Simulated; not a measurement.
# B2W, relaxed, part 2 of 2

Aim: in B2W, a structure type of another compound, with these elements put in, relax cell and atoms at 5 GPa, then read levels, charges and fields where it ends.

DFT, r2SCAN, with U = 3.25 eV and J = 0.83 eV on W d, spin-orbit coupling, plane waves, PAW. Relaxing cell and atoms at 5 GPa.

## Step 4: More of the same log

The log, continued:

```text
relax step  15: F+E_penalty+E_count = -10681.80775743 eV  Δ(F+E_penalty+E_count) = -1.186e-1 eV  max|allowed force component| = 2.881e-1 eV/Å  Δτ_max = 0.0903 Å  P = +5.311 GPa  Ω = 28.324 Å³  energy of the carried Pulay correction = -1.495e-3 eV  (11 SCF iters, dr2 threshold 3.00e-7 eV, accepted)
relax step  16: F+E_penalty+E_count = -10682.08756288 eV  Δ(F+E_penalty+E_count) = -2.798e-1 eV  max|allowed force component| = 3.495e-1 eV/Å  Δτ_max = 0.0652 Å  P = +6.899 GPa  Ω = 28.582 Å³  energy of the carried Pulay correction = -1.575e-3 eV  (11 SCF iters, dr2 threshold 3.00e-7 eV, accepted)
relax step  17: F+E_penalty+E_count = -10682.57658946 eV  Δ(F+E_penalty+E_count) = -4.890e-1 eV  max|allowed force component| = 3.700e-1 eV/Å  Δτ_max = 0.0268 Å  P = +6.619 GPa  Ω = 28.569 Å³  energy of the carried Pulay correction = -1.571e-3 eV  (13 SCF iters, dr2 threshold 3.00e-7 eV, accepted)
relax step  18: F+E_penalty+E_count = -10683.15337381 eV  Δ(F+E_penalty+E_count) = -5.768e-1 eV  max|allowed force component| = 4.707e-1 eV/Å  Δτ_max = 0.0302 Å  P = +7.758 GPa  Ω = 28.339 Å³  energy of the carried Pulay correction = -1.500e-3 eV  (13 SCF iters, dr2 threshold 3.00e-7 eV, accepted)
relax step  19: F+E_penalty+E_count = -10683.66250335 eV  Δ(F+E_penalty+E_count) = -5.091e-1 eV  max|allowed force component| = 4.822e-1 eV/Å  Δτ_max = 0.0255 Å  P = +9.798 GPa  Ω = 27.986 Å³  energy of the carried Pulay correction = -1.390e-3 eV  (15 SCF iters, dr2 threshold 3.00e-7 eV, accepted)
relax step  20: F+E_penalty+E_count = -10683.97796845 eV  Δ(F+E_penalty+E_count) = -3.155e-1 eV  max|allowed force component| = 5.308e-1 eV/Å  Δτ_max = 0.0559 Å  P = +12.717 GPa  Ω = 27.536 Å³  energy of the carried Pulay correction = -1.247e-3 eV  (15 SCF iters, dr2 threshold 3.00e-7 eV, accepted)
relax step  21: F+E_penalty+E_count = -10684.14491972 eV  Δ(F+E_penalty+E_count) = -1.670e-1 eV  max|allowed force component| = 1.361e-1 eV/Å  Δτ_max = 0.0385 Å  P = +9.013 GPa  Ω = 27.751 Å³  energy of the carried Pulay correction = -1.316e-3 eV  (14 SCF iters, dr2 threshold 3.00e-7 eV, accepted)
relax step  22: F+E_penalty+E_count = -10684.17689303 eV  Δ(F+E_penalty+E_count) = -3.197e-2 eV  max|allowed force component| = 6.765e-2 eV/Å  Δτ_max = 0.0135 Å  P = +3.839 GPa  Ω = 28.164 Å³  energy of the carried Pulay correction = -1.446e-3 eV  (13 SCF iters, dr2 threshold 3.00e-7 eV, accepted)
relax step  23: F+E_penalty+E_count = -10684.17479825 eV  Δ(F+E_penalty+E_count) = +2.095e-3 eV  max|allowed force component| = 9.223e-3 eV/Å  Δτ_max = 0.0028 Å  P = +5.102 GPa  Ω = 28.050 Å³  energy of the carried Pulay correction = -1.410e-3 eV  (9 SCF iters, dr2 threshold 3.00e-7 eV, accepted)
relax step  24: F+E_penalty+E_count = -10684.17505071 eV  Δ(F+E_penalty+E_count) = -2.525e-4 eV  max|allowed force component| = 2.462e-3 eV/Å  Δτ_max = 0.0003 Å  P = +5.025 GPa  Ω = 28.056 Å³  energy of the carried Pulay correction = -1.412e-3 eV  (8 SCF iters, dr2 threshold 3.00e-7 eV, accepted)
relax step  25: F+E_penalty+E_count = -10684.17510292 eV  Δ(F+E_penalty+E_count) = -5.221e-5 eV  max|allowed force component| = 1.322e-3 eV/Å  Δτ_max = 0.0002 Å  P = +4.998 GPa  Ω = 28.057 Å³  energy of the carried Pulay correction = -1.412e-3 eV  (5 SCF iters, dr2 threshold 7.42e-9 eV, accepted)
relax step  26: F+E_penalty+E_count = -10684.23492878 eV  Δ(F+E_penalty+E_count) = -5.983e-2 eV  max|allowed force component| = 3.795e-2 eV/Å  Δτ_max = 0.0000 Å  P = +7.122 GPa  Ω = 28.057 Å³  stress off target by 5.74e0 GPa  SCF on the basis re-selected at this cell (its energy is not comparable with the rows above)  (9 SCF iters)
relax step  27: F+E_penalty+E_count = -10684.24564859 eV  Δ(F+E_penalty+E_count) = -1.072e-2 eV  max|allowed force component| = 1.530e-3 eV/Å  Δτ_max = 0.0012 Å  P = +5.195 GPa  Ω = 28.223 Å³  energy of the carried Pulay correction = -6.226e-5 eV  (13 SCF iters, dr2 threshold 3.00e-7 eV, accepted)
relax step  28: F+E_penalty+E_count = -10684.24627552 eV  Δ(F+E_penalty+E_count) = -6.269e-4 eV  max|allowed force component| = 7.704e-4 eV/Å  Δτ_max = 0.0006 Å  P = +5.013 GPa  Ω = 28.240 Å³  energy of the carried Pulay correction = -6.906e-5 eV  (8 SCF iters, dr2 threshold 3.00e-7 eV, accepted)
relax step  29: F+E_penalty+E_count = -10684.24630222 eV  Δ(F+E_penalty+E_count) = -2.669e-5 eV  max|allowed force component| = 2.379e-5 eV/Å  Δτ_max = 0.0000 Å  P = +5.000 GPa  Ω = 28.241 Å³  energy of the carried Pulay correction = -6.931e-5 eV  (5 SCF iters, dr2 threshold 8.23e-9 eV, accepted)
Projection manifold: j_resolved (fully-relativistic pseudo-atomic orbitals)
iter 1 solved again at ethr=7.96e-9 eV; its pass at ethr=3.10e-3 eV (dr2=1.59e-6 eV) is discarded
SCF iter   1: F=-10684.246372 eV  HF=-10684.246370 eV  |F-HF|=2.86e-6  |Δ(HF+E_count)|=         —  Δρ=5.28e-5  dr2=4.11e-8  dr2_τ=9.59e-8  dr2_m=1.07e-11  ethr=7.96e-9  |M|=1.62e-6 ∫|m|=2.76e-5 μB  |m|>n=0.0e0 m-floor=0.0e0 τ_xc=1.3e-10  β_m=0.72  ⟨swp⟩=4.1  Hψ=24757  notcnv=0
SCF iter   2: F=-10684.246372 eV  HF=-10684.246371 eV  |F-HF|=1.44e-6  |Δ(HF+E_count)|=   1.42e-6  Δρ=3.67e-5  dr2=1.94e-8  dr2_τ=2.44e-8  dr2_m=9.41e-12  ethr=2.05e-10  |M|=1.49e-6 ∫|m|=2.55e-5 μB  |m|>n=0.0e0 m-floor=0.0e0 τ_xc=1.1e-10  β_m=1.15  ⟨swp⟩=2.7  Hψ=4550  notcnv=0  κ⁻¹=1.0e0(r=1)
SCF iter   3: F=-10684.246372 eV  HF=-10684.246372 eV  |F-HF|=2.35e-7  |Δ(HF+E_count)|=   1.21e-6  Δρ=1.48e-5  dr2=3.18e-9  dr2_τ=3.94e-9  dr2_m=8.05e-12  ethr=9.68e-11  |M|=1.11e-6 ∫|m|=2.15e-5 μB  |m|>n=0.0e0 m-floor=0.0e0 τ_xc=8.4e-11  β_m=1.04  ⟨swp⟩=2.2  Hψ=3970  notcnv=0  κ⁻¹=1.5e-1(r=2)
SCF iter   4: F=-10684.246372 eV  HF=-10684.246372 eV  |F-HF|=2.07e-10  |Δ(HF+E_count)|=   2.36e-7  Δρ=9.37e-7  dr2=7.08e-11  dr2_τ=4.72e-12  dr2_m=6.39e-12  ethr=1.00e-12  |M|=7.47e-7 ∫|m|=1.74e-5 μB  |m|>n=0.0e0 m-floor=0.0e0 τ_xc=5.6e-11  ⟨swp⟩=6.5  Hψ=16344  notcnv=0
the starting moments were not kept: the SCF closed with an absolute magnetisation of 1.7e-5 μB, where they sum to 1 μB in size (1 site). That is at most 0.1 of that sum. Measured as dr2_m measures the in/out step, that magnetisation stands 1.0e-10 eV from none, at or under the dr2_threshold of 1.5e-10 eV: it is no larger than a step whose dr2_m would equal this threshold.
SCF 30 converged in 4 iterations: F = -10684.246372 eV  dr2 = 7.08e-11
relax step  30: F+E_penalty+E_count = -10684.24637240 eV  Δ(F+E_penalty+E_count) = -7.019e-5 eV  max|allowed force component| = 2.228e-5 eV/Å  Δτ_max = 0.0000 Å  P = +5.000 GPa  Ω = 28.241 Å³  stress off target by 5.11e-3 GPa  SCF on the basis re-selected at this cell (its energy is not comparable with the rows above)  (4 SCF iters)
basis re-selected at this cell: Δ(F+E_penalty+E_count) = -7.019e-5 eV, ΔP = +0.000 GPa vs the last step (what re-selecting the basis moved, of the pressure what is left beyond the Pulay correction that the steps carried, after the strain that the cell walked since its last selection, with what the two solves' SCF thresholds leave and, on support functions, any second-order correction that the steps lacked; it is no measure of the basis error at this ecutwfc). This SCF's stress stands 5.11e-3 GPa from its target on what of the cell is left free (relax.cell.stress_tol is 5.00e-2 GPa) and its largest allowed force component is 2.23e-5 eV/Å (relax.f_tol is 3.00e-2 eV/Å): within both
SCF converged after 4 iterations
Stability not checked: this state was not tested for a lower state beside it, because the mixer in use, unlike msr1, does not test its closes by its own steps (another_mixer; see scf.mixing.algorithm and scf.lower_state_search)
Magnetization: |M| = 0.0000 μB,  M = (-0.0000, -0.0000, +0.0000) μB
Absolute magnetization: 0.0000 μB (∫|m|, with the PAW one-centre terms)
  site 0: m = (+0.0000, +0.0000, -0.0000) μB, |m| = 0.0000 μB  (R = 0.74 Å)
  site 1: m = (+0.0000, +0.0000, -0.0000) μB, |m| = 0.0000 μB  (R = 0.74 Å)
  site 2: m = (-0.0000, -0.0000, +0.0000) μB, |m| = 0.0000 μB  (R = 0.92 Å)
Free energy (F): -10684.246372 eV
Harris-Foulkes:  -10684.246372 eV  (|F-HF|=2.07e-10)
Internal energy: -10684.234111 eV  (E = F + TS)
E sigma→0 (E₀):  -10684.240242 eV
Entropy (-TS):   -0.012262 eV (-4.087 meV/atom)
Fermi energy:    17.359514 eV
--- Per-component energies (eV) ---
  E_band       = -105.682655
  E_kinetic    = 552.099705
  E_local      = -804.710399  (includes V_loc(G=0)·N_el)
  E_nonlocal   = 17.776499
  E_hartree    = 297.032181
  E_xc         = -313.371946
  E_vxc        = -344.812953  (∫ρ·V_xc dr)
  E_hubbard    = 2.954761  (on-site DFT+U / exact-exchange correction)
  E_vhub       = 0.140540  (the Hubbard potential's part of the band-sum identity)
  E_paw        = -8725.122011  (= ΣΔE_a)
  E_vpaw       = -137.600674  (= ΣTr[D̂ρ^β])
  E_aug_tail   = -0.000048  (compensation charges beyond the density's cutoff)
  E_vtau       = 17.360305  (kinetic-family band-sum trace: ∫τ·v_τ [+ j·A + Jᵃ·Aᵃ] dr)
  E_ewald      = -1710.245931
  E_core_change = -0.646924  (= ΣΔE_core)
  E_smearing   = -0.012262  (= −TS)
  E_closure    = 0.000000  (closes the sum)
  Σ components = -10684.246372   (vs F -10684.246372, Δ=0.00e0)
--- DFT+U+J on-site energies (Liechtenstein; fll double counting; per corrected site; eV) ---
  site 2 (l=d): U=3.2500  J=0.8300  Tr N=4.7678  E_int=29.407640  E_dc=26.452879  E_U=2.954761
--- Hubbard shell moments (per corrected site; Tr N, ν in electrons; μ in μ_B) ---
  shell 0: Tr N=4.7678  μ_S=(-0.0000, -0.0000, +0.0000)  μ_L=(-0.0000, -0.0000, +0.0000)  μ=(-0.0000, -0.0000, +0.0000)  ν=0.1289 along (+0.072, +0.072, +0.995)
--- Forces (eV/Å), atoms counted from 1 ---
  atom   1  B     -0.00002228    -0.00002228    -0.00000363
  atom   2  B      0.00002228     0.00002228     0.00000363
  atom   3  W      0.00000000     0.00000000     0.00000000
  max |Σ_I F_I| component: 0.00e0 eV/Å
--- Stress (GPa, compression-positive) ---
        5.000769       0.003058      -0.001910
        0.003058       5.000769      -0.001910
       -0.001911      -0.001911       4.999424
  P = ⅓ Tr σ = 5.0003 GPa (50.003 kbar)
--- Band table (eV; the first three rows and the last of 100) ---
  k-point 0: bands = ["-58.2262", "-58.2262", "-28.8553", "-28.8553", "-19.2894", "-19.2894", "-18.8558", "-18.8558", "2.9606", "2.9606", "10.9769", "10.9769", "13.7134", "13.7134", "14.9636", "14.9636", "15.3023", "15.3023", "17.6283", "17.6283", "18.0703", "18.0703", "23.8131", "23.8131", "24.2466", "24.2466", "24.8344", "24.8344"]
  k-point 1: bands = ["-58.2261", "-58.2261", "-28.8563", "-28.8563", "-19.2966", "-19.2966", "-18.8563", "-18.8563", "3.2285", "3.2285", "10.4701", "10.4701", "13.8188", "13.8188", "15.1159", "15.1159", "15.5177", "15.5177", "17.6219", "17.6219", "17.9928", "17.9928", "22.9494", "22.9494", "23.3685", "23.3685", "23.6639", "23.6639"]
  k-point 2: bands = ["-58.2259", "-58.2259", "-28.8587", "-28.8587", "-19.3129", "-19.3129", "-18.8576", "-18.8576", "3.9728", "3.9728", "9.2459", "9.2459", "14.0295", "14.0295", "15.4600", "15.4600", "16.0872", "16.0872", "17.7765", "17.7766", "17.9127", "17.9127", "21.3324", "21.3324", "21.6787", "21.6787", "22.3030", "22.3030"]
  k-point 99: bands = ["-58.1609", "-58.1609", "-29.0359", "-29.0359", "-19.6142", "-19.6142", "-19.2703", "-19.2703", "7.2514", "7.2514", "9.6409", "9.6409", "12.2366", "12.2366", "12.7393", "12.7393", "14.0206", "14.0206", "15.3467", "15.3467", "20.8811", "20.8811", "22.4313", "22.4313", "23.2057", "23.2057", "25.3352", "25.3352"]
Occupation matrices written to <dir>
--- Relaxed structure (28 steps of the walk, 28 accepted, 2 SCFs on fresh bases) ---
  F+E_penalty+E_count = -10684.24637240 eV   max|allowed force component| = 2.228e-5 eV/Å   (the final SCF, on the basis selected at the relaxed cell)
  cell:  # Å, volume = 28.2409 Å³
    - [0.7445494246392471, 2.8042822481317504, -0.2576542139077527]
    - [2.8042822481317504, 0.7445494246392471, -0.25765421390775267]
    - [2.0882814049537797, 2.08828140495378, -4.166743216927174]
  atoms:
    - { symbol: B, position: [0.3880038527545376, 0.3880038527545374, 0.41799278859463723] }
    - { symbol: B, position: [0.6119961472454627, 0.6119961472454625, 0.5820072114053627] }
    - { symbol: W, position: [-2.2306075968466573e-19, 7.351523877558086e-19, 6.598779103454641e-19] }
--- Löwdin populations: 3 sites ---
  site symbol       q [e]
     0      B      3.3798
     1      B      3.3798
     2      W     13.1610
  spilling = 0.003969 (of n_electrons = 20.000000)
--- Bader charges: 3 sites ---
  site symbol  charge [e]  shift [e]  m_x [muB]  m_y [muB]  m_z [muB]
     0      B     -0.5227     0.0007     0.0000     0.0000     0.0000
     1      B     -0.5227     0.0007     0.0000     0.0000     0.0000
     2      W      1.0454     0.0015     0.0000     0.0000     0.0000
  estimated error of the sums over rays = 3.8e-4 e
```

Run time: 20 min. Hardware: 2 threads of Arm Neoverse V2, shared host; peak memory 0.89 GiB.

Step by step, one in 2:

```tsv
step	energy from step 1 (eV/cell)	largest force component (eV/Å)	pressure (GPa)	volume (Å³)
1	0.0000	1.1624	81.67	23.91
3	-1.1105	0.4489	8.23	28.20
5	-1.4185	0.8139	-10.52	29.46
7	-1.5099	0.0429	6.33	27.76
9	-1.5154	0.0126	4.90	27.85
11	-1.5155	0.0339	4.93	27.84
13	-1.5400	0.3453	4.45	27.92
15	-1.8054	0.2881	5.31	28.32
17	-2.5742	0.3700	6.62	28.57
19	-3.6601	0.4822	9.80	27.99
21	-4.1425	0.1361	9.01	27.75
23	-4.1724	0.0092	5.10	28.05
25	-4.1727	0.0013	5.00	28.06
27	-4.2433	0.0015	5.19	28.22
29	-4.2439	0.0000	5.00	28.24
30	-4.2440	0.0000	5.00	28.24
```

Step 1 is the start. Steps 26, 30 repeat the geometry before on a plane-wave basis chosen anew for that cell, so the energy can jump there without any move; the table keeps such jumps.

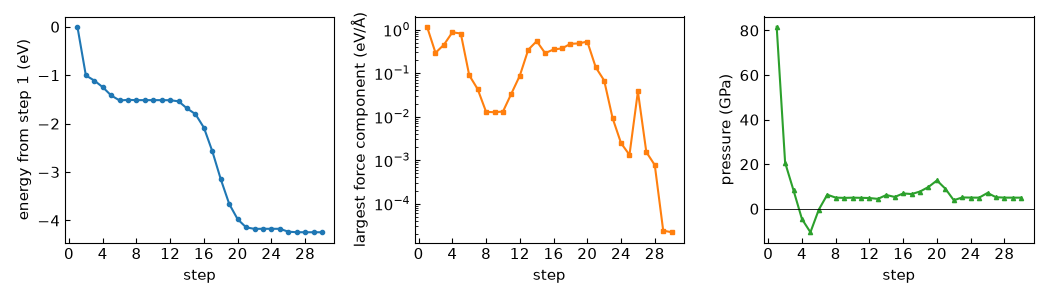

Energy, largest force and pressure along the relaxation.

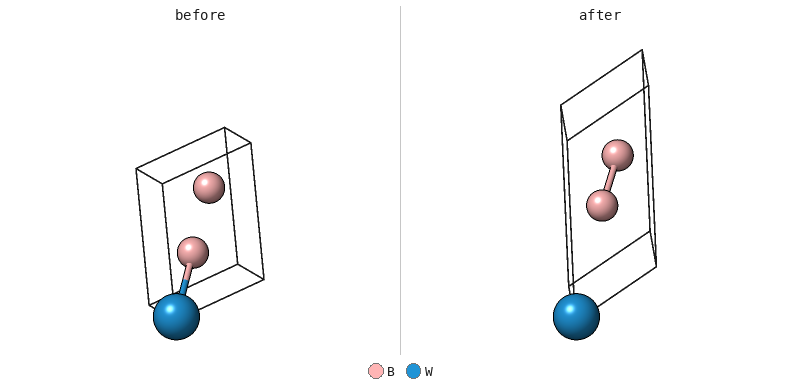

The structure before (left) and after (right), drawn at the same scale. Each atom of the cell is drawn once.

| input's cell | before | after | change |
| --- | --- | --- | --- |
| a (Å) | 2.698 | 2.913 | +8.0 % |
| b (Å) | 2.698 | 2.913 | +8.0 % |
| c (Å) | 3.800 | 5.107 | +34.4 % |
| α (°) | 69.21 | 55.23 | -13.98° |
| β (°) | 69.21 | 55.23 | -13.98° |
| γ (°) | 90.00 | 60.00 | -30.00° |
| volume (Å³/atom) | 7.97 | 9.41 | +18.1 % |

The largest move, 0.66 Å, apart from the change of the cell, is shared by several atoms, B1 among them.

With a target pressure of 5 GPa the walk minimises the enthalpy, not the energy.

## Step 5: Density of states

States per cell by energy window, from dos.tsv and pdos.tsv (Gaussian smearing of 0.1 eV; eV from the Fermi level):

```tsv
from	to	total	B s	B p	W d
-4.5	-4.0	0.82	0.04	0.36	0.38
-4.0	-3.5	0.66	0.02	0.30	0.30
-3.5	-3.0	1.08	0.03	0.47	0.54
-3.0	-2.5	0.93	0.02	0.48	0.39
-2.5	-2.0	0.90	0.02	0.36	0.50
-2.0	-1.5	0.78	0.02	0.34	0.39
-1.5	-1.0	0.54	0.01	0.18	0.34
-1.0	-0.5	0.38	0.01	0.12	0.24
-0.5	0.0	0.21	0.00	0.06	0.15
0.0	0.5	0.19	0.00	0.04	0.15
0.5	1.0	0.27	0.00	0.04	0.23
1.0	1.5	0.62	0.01	0.14	0.47
1.5	2.0	0.52	0.01	0.13	0.37
2.0	2.5	0.42	0.01	0.11	0.28
```

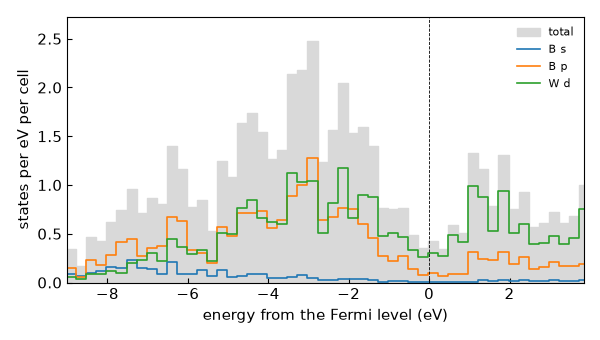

Total and projected density of states, in bins of 0.25 eV.

## Step 6: Charges

By element, from the tables in the log (a charge is positive for electrons lost): Löwdin charges also hold the electrons that the projection spills.

```tsv
element	atoms	Bader charge (e)	Bader volume (Å³)	Löwdin charge (e)
B	2	-0.52	7.8	-0.38
W	1	+1.05	12.7	+0.84
```

## Step 7: Maps of the fields

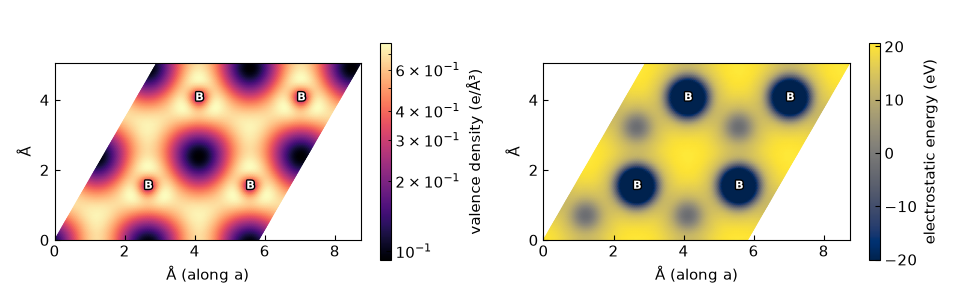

Valence density (left, log scale) and electrostatic energy of an electron (right) in the plane spanned by a and b at height 0.582 along c (axes of the input's cell); atoms within 0.2 Å are lettered, 2×2 cells. Inside the augmentation spheres the fields are the smooth ones. The potential's zero is the program's own, and its deepest part is clipped.

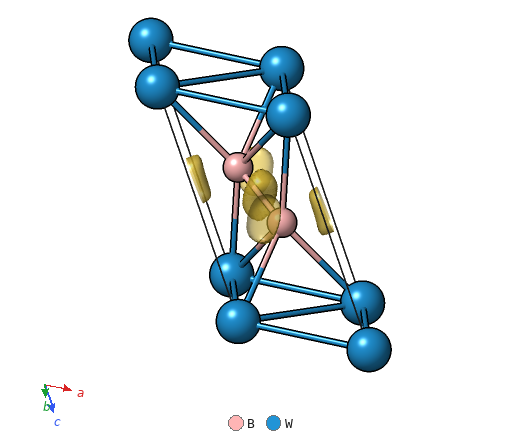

Surface of ELF = 0.77 in one cell.

Scans along the contacts give these minima of the density:

```tsv
contact	length (Å)	minimum at (fraction)	density (e/Å³)
B1–B2	1.796	none clear	–
```

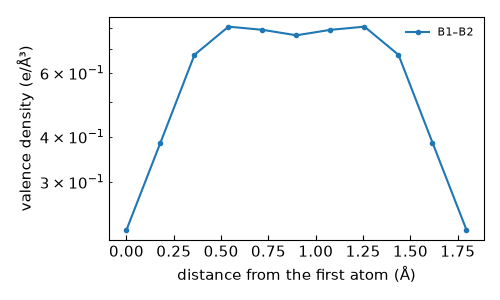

Smooth valence density along the contacts, at tenths of each length.

## Step 8: Summary of results

What follows sums up all 2 parts.

| quantity | value |
| --- | --- |
| moves | 27 |
| largest move | 0.66 Å (B) |
| space group (0.01 Å), before / after | I4/mmm / R-3m |
| cell | a = 2.913 Å, b = 2.913 Å, c = 5.107 Å, α = 55.23°, β = 55.23°, γ = 60.00° |
| volume | 9.41 Å³/atom (+18.1 %) |
| pressure at the end | 5.00 GPa |
| character | metal |
| density of states, mean within 0.25 eV of the Fermi level | 0.39 per eV per cell |
| Bader charges | B -0.52, W +1.05 e |
| moments | none |

In words: The volume grew by 18.1 %, and the largest move of an atom is 0.66 Å apart from the change of the cell. The shape changed more than that tells: the edges moved by +8, +8, +34 %. Within 0.01 Å the space group went from I4/mmm to R-3m. The cell is metallic; within 0.25 eV of the Fermi level the density of states averages 0.39 per eV per cell, mostly W d (75 %) and B p (22 %). W loses most charge (+1.05 e on average) and B gains most (-0.52 e), against the order of Pauling's electronegativities. The state carries no moments.

Limits of this run: the k mesh is coarse for a cell without a gap; a Hubbard term without moments, so a magnetic state may lie lower.
